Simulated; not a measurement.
# GeBr5: what a guessed cell relaxes into, part 3 of 4

The task: take a trial cell of GeBr5 to zero force and stress.

DFT PBE, scalar-relativistic, plane waves, PAW. Earlier steps stand in the parts before.

## (4) Full relaxation

The end of the coarse run is made exact in the group found at a tolerance of 0.06 Å and reduced to its primitive cell.

input.yaml reads:

```yaml
crystal:
  lattice:
    - [3.0673530416, 1.7709371042, 9.0225749071]
    - [-3.0673530416, 1.7709371042, 9.0225749071]
    - [0.0, -3.5418742085, 9.0225749071]
  atoms:
    - { symbol: Ge, position: [0.0, 0.0, 0.0] }
    - { symbol: Br, position: [0.5429230165, 0.5429230165, 0.5429230165] }
    - { symbol: Br, position: [0.4570769835, 0.4570769835, 0.4570769835] }
    - { symbol: Br, position: [0.5, 0.5, 0.0] }
    - { symbol: Br, position: [0.0, 0.5, 0.5] }
    - { symbol: Br, position: [0.5, 0.0, 0.5] }
basis:
  ecutwfc: 420
kpoints:
  mp_grid: { grid: [6, 6, 6] }
hamiltonian:
  xc: pbe
scf:
  occupations: { method: gaussian, width: 0.1 }
output:
  forces: true
  stress: true
  eigenvalues: true
  write_density: true
  write_potential: true
  elf: true
  volumetric_format: npy
relax:
  adjacent_minimum: "off"
  f_tol: 0.01
  max_steps: 80
  cell: { stress_tol: 0.05 }
```

Started as:

```
$ dft run input.yaml --threads 1 --pin off --max-ram 2560MiB --backend cpu --events-out ev --progress --plain --runs-dir out
```

Log:

```text
Warning: RAYON_NUM_THREADS=1 ignored (pool sized by the plan → 1); use --threads N
basis.fft_grid_basis auto: the FFT boxes are laid along the combinations [[1, -1, 0], [0, 1, 0], [0, -1, 1]] of the cell's own vectors, 6.135, 9.693 and 6.135 Å long. The dense box has 45×72×45 points. Along the cell's own vectors, as sized, it would have 72×72×72, 2.56 times as many. Of the 12 symmetry operations that the crystal satisfies within crystal.symmetry.tolerance (time reversal apart; of a slab, those that keep its plane) the dense box along the cell's own vectors carries 12, and the one as laid loses 8 of those. basis.fft_grid_basis: typed keeps the cell's own vectors: state it where this run's energies or levels are differenced outside the engine with another run's, or held beside a run that keeps those vectors. Those combinations have planes normal to reciprocal vector 3, as the cell's own vectors have. Each planar average written beside output.write_density, output.write_potential has a row for each plane of the box: 45. The volumetric files lie along those combinations, not along the cell's own vectors: a cube or XSF file states them, and fields.json those of NumPy files.
Engine: dft, x86_64-unknown-linux-gnu
Pseudopotentials: kind: paw
Pseudopotential: Ge, paw, valence charge 14, recommended cutoff 420 eV (normal), Ge.paw
Pseudopotential: Br, paw, valence charge 7, recommended cutoff 420 eV (normal), Br.paw
Functional definition: PBE
  parameter kappa = 0.804
  parameter beta = 0.06672455060314922
  exchange = pbe_x(kappa = kappa, mu = beta*pi^2/3)
  correlation = pbe_c(beta = beta)
Crystal: 6 atoms, lattice volume = 294.069 Å³
Basis set: ecut = 420 eV, 5719 PW (Γ), FFT grids on a1−a2, a2, −a2+a3, exchange–correlation on 90×144×90 points (8 copies of the dense FFT grid, shifted against one another)
Bands: 31, of which v1, the nominal top of the filled ones, is band 25 counted from 1 (24 counted from 0)
Symmetry: 12 space group operations
Space group: R-3m (ITA 166), of the structure as read, at distance tolerance 6.6e-5 Å
k-points: 32 of 216
Non-local potential: Ge, projectors of the file, l = 0: 2, l = 1: 2, l = 2: 3, l = 3: 1
Non-local potential: Br, projectors of the file, l = 0: 2, l = 1: 2, l = 2: 2
PAW form: soft (Blöchl's): semilocal exchange-correlation on the pseudo side does not see the compensation charge
PAW one-centre angular grid: Ge, 590 points (default); XC on 64 Gauss nodes
PAW one-centre angular grid: Br, 110 points (default); XC on 64 Gauss nodes
Initial density: superposition of atomic densities (neutral atoms: chi_scale 0, normalization atom), corrected by the library's trained network
Initial wavefunctions: pseudopotential atomic-orbital guess
Functional: x = pbe(κ = 0.804, μ = 0.2195149727645171), c = pbe(β = 0.06672455060314922)
SCF iter   1: F=—  HF=-18209.624465 eV  |F-HF|=—  |Δ(HF+E_count)|=         —  Δρ=5.67e-3  dr2=2.43e-1  ethr=1.77e-3  ⟨swp⟩=8.1  Hψ=5011  notcnv=0
preconditioner: auto → LDOS  [insulator: Δε(μ)=0.279 eV  Ē_g=8.719 eV  σ=0.100 eV  W_gap=0.83  n_scr=34 (ndim 8)  ℏωp=13.5 eV  f_vac=0.335  D(μ)=1.28/eV (n_scr^D=2)  ε∞_Penn≈3.4  β→1.0]
SCF iter   2: F=—  HF=-18209.841685 eV  |F-HF|=—  |Δ(HF+E_count)|=   2.17e-1  Δρ=2.17e-2  dr2=4.53e0  ethr=4.96e-4  ⟨swp⟩=3.0  Hψ=2128  notcnv=0  defer=36  recentre
SCF iter   3: F=—  HF=-18209.594274 eV  |F-HF|=—  |Δ(HF+E_count)|=   2.47e-1  Δρ=4.09e-3  dr2=1.32e-1  ethr=4.96e-4  ⟨swp⟩=3.0  Hψ=1971  notcnv=0  defer=40
SCF iter   4: F=—  HF=-18209.566501 eV  |F-HF|=—  |Δ(HF+E_count)|=   2.78e-2  Δρ=1.90e-3  dr2=3.00e-2  ethr=2.69e-4  ⟨swp⟩=1.4  Hψ=1093  notcnv=0  defer=40
SCF iter   5: F=—  HF=-18209.563020 eV  |F-HF|=—  |Δ(HF+E_count)|=   3.48e-3  Δρ=1.01e-3  dr2=8.97e-3  ethr=6.13e-5  ⟨swp⟩=1.3  Hψ=1129  notcnv=0  defer=31
SCF iter   6: F=—  HF=-18209.561917 eV  |F-HF|=—  |Δ(HF+E_count)|=   1.10e-3  Δρ=4.15e-4  dr2=1.49e-3  ethr=1.83e-5  ⟨swp⟩=1.1  Hψ=964  notcnv=0  defer=31
SCF iter   7: F=—  HF=-18209.561742 eV  |F-HF|=—  |Δ(HF+E_count)|=   1.74e-4  Δρ=5.85e-5  dr2=2.71e-5  ethr=3.03e-6  ⟨swp⟩=1.8  Hψ=999  notcnv=0  defer=31
SCF iter   8: F=—  HF=-18209.561846 eV  |F-HF|=—  |Δ(HF+E_count)|=   1.04e-4  Δρ=1.72e-5  dr2=2.02e-6  ethr=5.53e-8  ⟨swp⟩=2.0  Hψ=1548  notcnv=0  defer=31
SCF iter   9: F=—  HF=-18209.561846 eV  |F-HF|=—  |Δ(HF+E_count)|=   4.55e-9  Δρ=1.63e-5  dr2=2.16e-6  ethr=4.13e-9  ⟨swp⟩=2.0  Hψ=1710  notcnv=0  defer=31
SCF iter  10: F=-18209.561846 eV  HF=-18209.561846 eV  |F-HF|=4.27e-8  |Δ(HF+E_count)|=   1.87e-7  Δρ=2.64e-6  dr2=6.34e-8  ethr=2.04e-10  ⟨swp⟩=15.2  Hψ=7940  notcnv=0
SCF 1 converged in 10 iterations: F = -18209.561846 eV  dr2 = 6.34e-8
relax step   1: F+E_penalty+E_count = -18209.56184619 eV  Δ(F+E_penalty+E_count) = +0.000e0 eV  max|allowed force component| = 3.103e-2 eV/Å  Δτ_max = 0.0000 Å  P = +0.207 GPa  Ω = 294.069 Å³  (10 SCF iters, dr2 threshold 1.00e-7 eV, accepted)
Crystal: 6 atoms, lattice volume = 297.278 Å³
Basis set: ecut = 420 eV, 5785 PW (Γ), FFT grids on a1−a2, a2, −a2+a3, exchange–correlation on 90×144×90 points (8 copies of the dense FFT grid, shifted against one another)
Initial density: handed on by an earlier stage of this run
Initial wavefunctions: those handed on with the density
iter 1 solved again at ethr=6.47e-6 eV; its pass at ethr=3.10e-3 eV (dr2=3.17e-3 eV) is discarded
SCF iter   1: F=—  HF=-18209.564658 eV  |F-HF|=—  |Δ(HF+E_count)|=         —  Δρ=5.68e-4  dr2=3.31e-3  ethr=6.47e-6  ⟨swp⟩=2.0  Hψ=4788  notcnv=0
preconditioner: auto → LDOS  [insulator: Δε(μ)=0.143 eV  Ē_g=8.573 eV  σ=0.100 eV  W_gap=0.66  n_scr=34 (ndim 8)  ℏωp=13.4 eV  f_vac=0.337  D(μ)=2.77/eV (n_scr^D=14)  ε∞_Penn≈3.5  β→1.0]
SCF iter   2: F=—  HF=-18209.564191 eV  |F-HF|=—  |Δ(HF+E_count)|=   4.67e-4  Δρ=2.43e-4  dr2=3.98e-4  ethr=6.47e-6  ⟨swp⟩=2.8  Hψ=1750  notcnv=0
SCF iter   3: F=—  HF=-18209.564137 eV  |F-HF|=—  |Δ(HF+E_count)|=   5.44e-5  Δρ=1.17e-4  dr2=9.89e-5  ethr=8.12e-7  ⟨swp⟩=2.0  Hψ=1736  notcnv=0
SCF iter   4: F=—  HF=-18209.564220 eV  |F-HF|=—  |Δ(HF+E_count)|=   8.28e-5  Δρ=4.26e-5  dr2=1.47e-5  ethr=2.02e-7  ⟨swp⟩=2.0  Hψ=1384  notcnv=0
SCF iter   5: F=—  HF=-18209.564219 eV  |F-HF|=—  |Δ(HF+E_count)|=   4.50e-7  Δρ=9.76e-6  dr2=4.84e-7  ethr=2.99e-8  ⟨swp⟩=1.8  Hψ=1016  notcnv=0
SCF iter   6: F=-18209.564219 eV  HF=-18209.564219 eV  |F-HF|=3.89e-9  |Δ(HF+E_count)|=   1.10e-7  Δρ=2.37e-6  dr2=1.45e-8  ethr=2.64e-10  ⟨swp⟩=12.7  Hψ=8162  notcnv=0
SCF 2 converged in 6 iterations: F = -18209.564219 eV  dr2 = 1.45e-8
relax step   2: F+E_penalty+E_count = -18209.56421930 eV  Δ(F+E_penalty+E_count) = -2.373e-3 eV  max|allowed force component| = 1.222e-2 eV/Å  Δτ_max = 0.0025 Å  P = +0.050 GPa  Ω = 297.278 Å³  energy of the carried Pulay correction = -1.468e-4 eV  (6 SCF iters, dr2 threshold 1.29e-7 eV, accepted)
Crystal: 6 atoms, lattice volume = 299.303 Å³
Basis set: ecut = 420 eV, 5851 PW (Γ), FFT grids on a1−a2, a2, −a2+a3, exchange–correlation on 90×144×90 points (8 copies of the dense FFT grid, shifted against one another)
iter 1 solved again at ethr=2.40e-6 eV; its pass at ethr=3.10e-3 eV (dr2=1.17e-3 eV) is discarded
SCF iter   1: F=—  HF=-18209.564831 eV  |F-HF|=—  |Δ(HF+E_count)|=         —  Δρ=4.79e-4  dr2=1.19e-3  ethr=2.40e-6  ⟨swp⟩=3.0  Hψ=5040  notcnv=0
preconditioner: auto → LDOS  [insulator: Δε(μ)=0.135 eV  Ē_g=8.557 eV  σ=0.100 eV  W_gap=0.63  n_scr=34 (ndim 8)  ℏωp=13.4 eV  f_vac=0.339  D(μ)=3.02/eV (n_scr^D=14)  ε∞_Penn≈3.5  β→1.0]
SCF iter   2: F=—  HF=-18209.564700 eV  |F-HF|=—  |Δ(HF+E_count)|=   1.31e-4  Δρ=2.11e-4  dr2=2.72e-4  ethr=2.40e-6  ⟨swp⟩=2.0  Hψ=1448  notcnv=0
SCF iter   3: F=—  HF=-18209.564640 eV  |F-HF|=—  |Δ(HF+E_count)|=   5.96e-5  Δρ=7.37e-5  dr2=3.47e-5  ethr=5.55e-7  ⟨swp⟩=2.1  Hψ=1718  notcnv=0
SCF iter   4: F=—  HF=-18209.564641 eV  |F-HF|=—  |Δ(HF+E_count)|=   8.79e-7  Δρ=1.75e-5  dr2=1.60e-6  ethr=7.09e-8  ⟨swp⟩=2.0  Hψ=1386  notcnv=0
SCF iter   5: F=—  HF=-18209.564733 eV  |F-HF|=—  |Δ(HF+E_count)|=   9.22e-5  Δρ=6.06e-6  dr2=1.68e-7  ethr=3.26e-9  ⟨swp⟩=2.2  Hψ=1609  notcnv=0
SCF iter   6: F=-18209.564733 eV  HF=-18209.564733 eV  |F-HF|=3.78e-9  |Δ(HF+E_count)|=   1.08e-7  Δρ=1.53e-6  dr2=1.05e-8  ethr=2.83e-11  ⟨swp⟩=8.7  Hψ=7610  notcnv=0
SCF 3 converged in 6 iterations: F = -18209.564733 eV  dr2 = 1.05e-8
relax step   3: F+E_penalty+E_count = -18209.56473343 eV  Δ(F+E_penalty+E_count) = -5.141e-4 eV  max|allowed force component| = 1.234e-2 eV/Å  Δτ_max = 0.0061 Å  P = +0.006 GPa  Ω = 299.303 Å³  energy of the carried Pulay correction = -2.385e-4 eV  (6 SCF iters, dr2 threshold 1.39e-8 eV, accepted)
[... 12 lines left out ...]
relax step   4: F+E_penalty+E_count = -18209.56300437 eV  Δ(F+E_penalty+E_count) = +1.729e-3 eV  max|allowed force component| = 2.125e-1 eV/Å  Δτ_max = 0.0022 Å  P = -0.133 GPa  Ω = 302.501 Å³  energy of the carried Pulay correction = -3.822e-4 eV  (7 SCF iters, dr2 threshold 1.28e-8 eV, rejected (line search))
[... 14 lines left out ...]
relax step   5: F+E_penalty+E_count = -18209.56506766 eV  Δ(F+E_penalty+E_count) = -3.342e-4 eV  max|allowed force component| = 2.892e-3 eV/Å  Δτ_max = 0.0053 Å  P = +0.008 GPa  Ω = 300.375 Å³  energy of the carried Pulay correction = -2.868e-4 eV  (9 SCF iters, accepted)
[... 14 lines left out ...]
relax step   6: F+E_penalty+E_count = -18209.56509884 eV  Δ(F+E_penalty+E_count) = -3.119e-5 eV  max|allowed force component| = 1.633e-3 eV/Å  Δτ_max = 0.0037 Å  P = +0.002 GPa  Ω = 301.277 Å³  energy of the carried Pulay correction = -3.274e-4 eV  (9 SCF iters, accepted)
Initial wavefunctions: pseudopotential atomic-orbital guess (no wavefunctions were taken with the density)
iter 1 solved again at ethr=3.19e-7 eV; its pass at ethr=3.10e-3 eV (dr2=1.56e-4 eV) is discarded
SCF iter   1: F=—  HF=-18209.556972 eV  |F-HF|=—  |Δ(HF+E_count)|=         —  Δρ=2.52e-4  dr2=4.25e-5  ethr=3.19e-7  ⟨swp⟩=4.0  Hψ=7929  notcnv=0
preconditioner: auto → LDOS  [insulator: Δε(μ)=0.117 eV  Ē_g=8.523 eV  σ=0.100 eV  W_gap=0.57  n_scr=34 (ndim 8)  ℏωp=13.4 eV  f_vac=0.340  D(μ)=3.50/eV (n_scr^D=16)  ε∞_Penn≈3.5  β→1.0]
SCF iter   2: F=—  HF=-18209.565339 eV  |F-HF|=—  |Δ(HF+E_count)|=   8.37e-3  Δρ=7.37e-5  dr2=4.87e-5  ethr=8.67e-8  ⟨swp⟩=3.0  Hψ=2145  notcnv=0
SCF iter   3: F=—  HF=-18209.565325 eV  |F-HF|=—  |Δ(HF+E_count)|=   1.37e-5  Δρ=2.87e-5  dr2=8.94e-6  ethr=8.67e-8  ⟨swp⟩=2.0  Hψ=1575  notcnv=0
SCF iter   4: F=—  HF=-18209.565318 eV  |F-HF|=—  |Δ(HF+E_count)|=   6.63e-6  Δρ=1.92e-5  dr2=3.80e-6  ethr=1.82e-8  ⟨swp⟩=2.0  Hψ=1150  notcnv=0
SCF iter   5: F=—  HF=-18209.565415 eV  |F-HF|=—  |Δ(HF+E_count)|=   9.66e-5  Δρ=9.52e-6  dr2=8.37e-7  ethr=7.76e-9  ⟨swp⟩=2.0  Hψ=1363  notcnv=0
SCF iter   6: F=—  HF=-18209.565414 eV  |F-HF|=—  |Δ(HF+E_count)|=   4.79e-7  Δρ=1.73e-6  dr2=2.46e-8  ethr=1.71e-9  ⟨swp⟩=2.0  Hψ=1424  notcnv=0
SCF iter   7: F=—  HF=-18209.565415 eV  |F-HF|=—  |Δ(HF+E_count)|=   3.65e-7  Δρ=7.47e-7  dr2=3.40e-9  ethr=5.01e-11  ⟨swp⟩=2.3  Hψ=1405  notcnv=0
SCF iter   8: F=—  HF=-18209.565415 eV  |F-HF|=—  |Δ(HF+E_count)|=   2.84e-8  Δρ=3.27e-7  dr2=8.34e-10  ethr=6.94e-12  ⟨swp⟩=2.0  Hψ=1567  notcnv=0
SCF iter   9: F=-18209.565415 eV  HF=-18209.565415 eV  |F-HF|=6.73e-10  |Δ(HF+E_count)|=   6.32e-9  Δρ=7.57e-8  dr2=3.08e-11  ethr=1.00e-12  ⟨swp⟩=7.0  Hψ=5869  notcnv=0
SCF 7 converged in 9 iterations: F = -18209.565415 eV  dr2 = 3.08e-11
relax step   7: F+E_penalty+E_count = -18209.56541484 eV  Δ(F+E_penalty+E_count) = -3.160e-4 eV  max|allowed force component| = 1.545e-3 eV/Å  Δτ_max = 0.0000 Å  P = +0.001 GPa  Ω = 301.277 Å³  stress off target by 3.30e-3 GPa  SCF on the basis re-selected at this cell (its energy is not comparable with the rows above)  (9 SCF iters)
basis re-selected at this cell: Δ(F+E_penalty+E_count) = -3.160e-4 eV, ΔP = -0.001 GPa vs the last step (what re-selecting the basis moved, of the pressure what is left beyond the Pulay correction that the steps carried, after the strain that the cell walked since its last selection, with what the two solves' SCF thresholds leave and, on support functions, any second-order correction that the steps lacked; it is no measure of the basis error at this ecutwfc). This SCF's stress stands 3.30e-3 GPa from its target on what of the cell is left free (relax.cell.stress_tol is 5.00e-2 GPa) and its largest allowed force component is 1.55e-3 eV/Å (relax.f_tol is 1.00e-2 eV/Å): within both
WARN: The input density's exchange-correlation potential varies sharply where the density is thin. Do not read a vacuum level from v_tot or v_xc, or from such a field of the output density. On a cell that repeats whose density bears no net charge and no dipole along the vacuum's axis use v_es (v_loc + v_h of the components); under efield.dipole_correction with no amplitude use v_es + v_field, which holds any external_charges[].barrier, or the levels of the report's work_function block, which leave it out; under a non-zero efield.amplitude the vacuum is tilted and has no level; on a cell that repeats and bears such a dipole with no correction it is tilted too, and efield.dipole_correction with no amplitude gives each side of its ramp a level where efield: is served; in a cell that repeats whose density bears a net charge (total_charge, or a fill off its count) it is curved and has none; of a slab under crystal.periodic whose density bears no net charge use v_es, which has a level on each side, short of where the two are joined; of another it falls or rises all the way out and has none; of a slab beside external_charges read slab_vacuum_level instead, which it has where they leave it neutral. The grid or the basis barely resolves most such structure, and the values can differ between equally converged runs; as a rule a tighter scf.convergence.dr2_threshold does not remove it. Where the density itself ripples (under the LDA too) a higher basis.ecutwfc lessens it. The files hold the spikes' plane waves up to the density's cutoff. Files: v_tot and the like, and their columns of v_z.tsv (output.write_potential); v_xc and the like, and their columns of v_comp_z.tsv (output.write_potential_components); where files of the output density stand in their place, no point of their own thin density is over the threshold below, and this is of outcome.potential() and, of a run that writes arrays (npy), the arrays of these names. Measured: with its Gaussian average of σ = 0.25 Å subtracted twice, the exchange-correlation potential is over 0.1 eV at 7917 of the grid points where the equally averaged density (valence and model cores) is under 1e-3 e/Å³, and 1.96 eV at the most among them, at an averaged density of 2.2e-4 e/Å³. See output.write_potential in the manual, Limitations
SCF converged after 9 iterations
Free energy (F): -18209.565415 eV
Harris-Foulkes:  -18209.565415 eV  (|F-HF|=6.73e-10)
Internal energy: -18209.548350 eV  (E = F + TS)
E sigma→0 (E₀):  -18209.556882 eV
Entropy (-TS):   -0.017065 eV (-2.844 meV/atom)
Fermi energy:    0.194172 eV
--- Per-component energies (eV) ---
  E_band       = -491.318388
  E_kinetic    = 765.644612
  E_local      = -5793.043020  (includes V_loc(G=0)·N_el)
  E_nonlocal   = 762.602458
  E_hartree    = 2350.965135
  E_xc         = -1388.615620
  E_vxc        = -569.896728  (∫ρ·V_xc dr)
  E_paw        = -13246.944833  (= ΣΔE_a)
  E_vpaw       = -358.556465  (= ΣTr[D̂ρ^β])
  E_aug_tail   = 0.000275  (compensation charges beyond the density's cutoff)
  E_ewald      = -1660.157358
  E_smearing   = -0.017065  (= −TS)
  E_closure    = 0.000000  (closes the sum)
  Σ components = -18209.565415   (vs F -18209.565415, Δ=0.00e0)
--- Forces (eV/Å), atoms counted from 1 ---
  atom   1  Ge     0.00000000     0.00000000     0.00000000
  atom   2  Br     0.00000000    -0.00000000     0.00154520
  atom   3  Br     0.00000000     0.00000000    -0.00154520
  atom   4  Br    -0.00000000     0.00000000     0.00000000
  atom   5  Br     0.00000000     0.00000000     0.00000000
  atom   6  Br     0.00000000     0.00000000     0.00000000
  max |Σ_I F_I| component: 4.34e-19 eV/Å
--- Stress (GPa, compression-positive) ---
        0.000136      -0.000000       0.000000
       -0.000000       0.000136      -0.000000
        0.000000      -0.000000       0.003296
  P = ⅓ Tr σ = 0.0012 GPa (0.012 kbar)
--- Band table (eV; the first three rows and the last of 32) ---
  k-point 0: bands = ["-26.3810", "-26.3513", "-26.3513", "-26.2641", "-26.2641", "-16.0881", "-15.2363", "-13.7922", "-13.7922", "-13.4123", "-7.9550", "-4.9905", "-4.9256", "-4.7878", "-4.7878", "-3.2098", "-3.0150", "-3.0150", "-1.4108", "-1.4108", "-1.0770", "-1.0770", "-0.4628", "0.5030", "0.5030", "0.6308", "1.4022", "3.5824", "3.5824", "4.1098", "6.2550"]
  k-point 1: bands = ["-26.3809", "-26.3513", "-26.3513", "-26.2641", "-26.2641", "-16.0873", "-15.1638", "-13.9022", "-13.8004", "-13.4098", "-8.1340", "-5.0038", "-4.7058", "-4.5906", "-4.3028", "-3.1182", "-3.0240", "-3.0205", "-1.5609", "-1.4199", "-1.0821", "-1.0496", "-0.7773", "0.0192", "0.4281", "0.5336", "1.3786", "2.8007", "3.3740", "4.3336", "6.4370"]
  k-point 2: bands = ["-26.3809", "-26.3513", "-26.3513", "-26.2641", "-26.2640", "-16.0857", "-14.9666", "-14.1711", "-13.8167", "-13.4066", "-8.4116", "-5.0164", "-4.1875", "-4.0550", "-3.1781", "-3.0629", "-3.0326", "-2.8256", "-1.9140", "-1.6424", "-1.4367", "-1.0794", "-1.0599", "-0.9609", "0.3707", "0.4337", "1.2820", "1.3391", "3.0355", "4.9323", "6.4350"]
  k-point 31: bands = ["-26.3810", "-26.3513", "-26.3513", "-26.2641", "-26.2641", "-16.0844", "-15.2453", "-13.7922", "-13.7922", "-13.4031", "-7.9550", "-5.2786", "-4.7868", "-4.7868", "-4.7359", "-2.9873", "-2.9873", "-2.9527", "-1.6407", "-1.6407", "-0.8515", "-0.8515", "-0.4628", "0.5044", "0.5044", "0.6423", "0.9752", "3.5824", "3.5824", "4.6413", "5.2614"]
--- Relaxed structure (6 steps of the walk, 5 accepted, 1 SCFs on fresh bases) ---
  F+E_penalty+E_count = -18209.56541484 eV   max|allowed force component| = 1.545e-3 eV/Å   (the final SCF, on the basis selected at the relaxed cell)
  cell:  # Å, volume = 301.2770 Å³
    - [3.0803805708555236, 1.7784585517729985, 9.165719761138696]
    - [-3.0803805708555236, 1.7784585517729985, 9.165719761138696]
    - [-9.892751110256596e-34, -3.5569171035967897, 9.16571976112884]
  atoms:
    - { symbol: Ge, position: [-8.011032945391675e-21, -8.011032945391717e-21, -8.011032945167028e-21] }
    - { symbol: Br, position: [0.542272543239168, 0.542272543239168, 0.542272543239168] }
    - { symbol: Br, position: [0.4577274567608318, 0.4577274567608318, 0.4577274567608318] }
    - { symbol: Br, position: [0.5, 0.5, -5.551115123125783e-17] }
    - { symbol: Br, position: [-5.551115123125783e-17, 0.49999999999999994, 0.49999999999999994] }
    - { symbol: Br, position: [0.49999999999999994, -5.551115123125783e-17, 0.49999999999999994] }
```

Wall time 57 s (1 thread of AMD EPYC 9R45 (Zen 5), shared host); peak memory 0.68 GiB.

The steps of the relaxation:

| step | energy from step 1 (eV/cell) | largest force component (eV/Å) | pressure (GPa) | volume (Å³) |
| --- | --- | --- | --- | --- |
| 1 | 0.0000 | 0.0310 | 0.21 | 294.07 |
| 2 | -0.0024 | 0.0122 | 0.05 | 297.28 |
| 3 | -0.0029 | 0.0123 | 0.01 | 299.30 |
| 4 | -0.0012 | 0.2125 | -0.13 | 302.50 |
| 5 | -0.0032 | 0.0029 | 0.01 | 300.37 |
| 6 | -0.0033 | 0.0016 | 0.00 | 301.28 |
| 7 | -0.0036 | 0.0015 | 0.00 | 301.28 |

Step 1 is the start. Step 7 repeats the geometry before it on a plane-wave basis chosen anew for that cell, so its energy need not be comparable with the rows above. Step 4 was tried and not accepted.

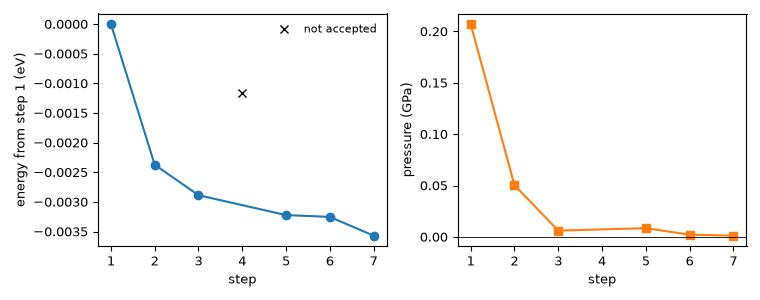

Energy and pressure along the relaxation.

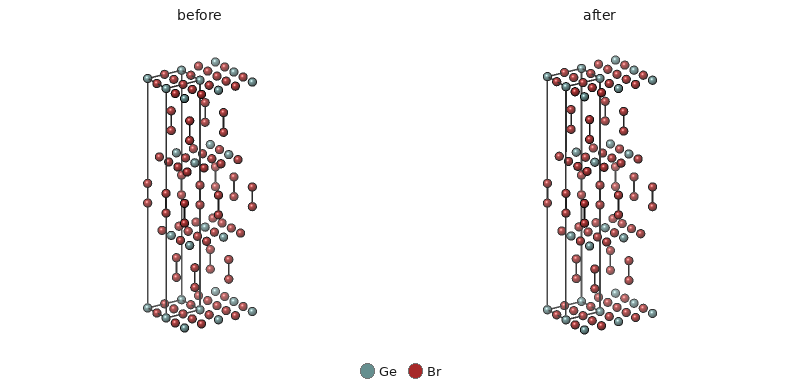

The structure before (left) and after (right) the relaxation, drawn at the same scale.

Lengths and angles in the start's conventional setting:

|  | before | after | change |
| --- | --- | --- | --- |
| a (Å) | 6.135 | 6.161 | +0.4 % |
| b (Å) | 6.135 | 6.161 | +0.4 % |
| c (Å) | 27.068 | 27.497 | +1.6 % |
| volume (Å³/atom) | 49.01 | 50.21 | +2.5 % |
| shortest distance (Å) | 2.324 | 2.325 | 0.0 % |
| space group (0.01 Å) | R-3m | R-3m | same |

Forces and stress were held to the start's 12 operations: a distortion of lower symmetry was not tested.

Axes a, b and c in the maps are those of this run's conventional cell (a, b, c = 6.161, 6.161, 27.497 Å).

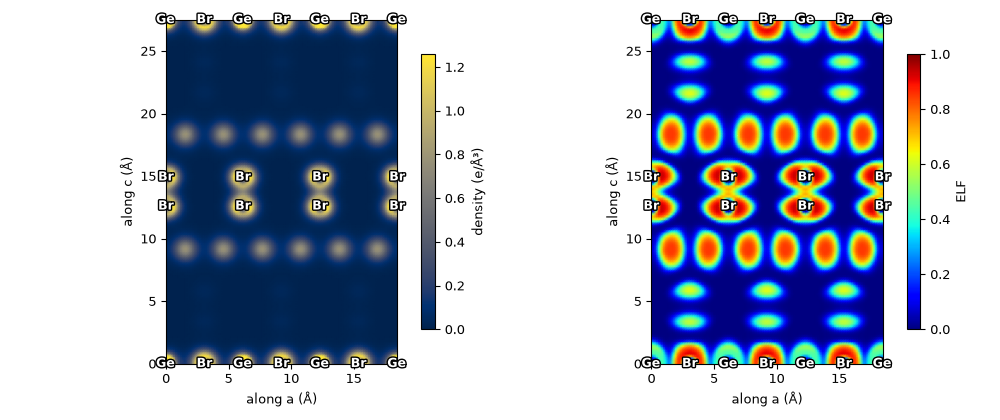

Density (left) and ELF (right) in a lattice plane of the grid's cell (edges 6.16 and 27.50 Å, at 0.000 of the third edge), which holds Ge and Br. Only atoms in the plane are labelled; the density scale stops at 1.26 e/Å³. Both are smooth fields of the valence electrons: close to the nuclei they are not physical.

Outside the cores ELF peaks at 0.94 beside Br, off the lines to its neighbours, 0.9 Å from Br; 0.87 in the shell around Br, 0.8 Å from Br; 0.72 on the Br–Br line, 1.0 Å from Br.

(Part 3 of 4 ends here.)
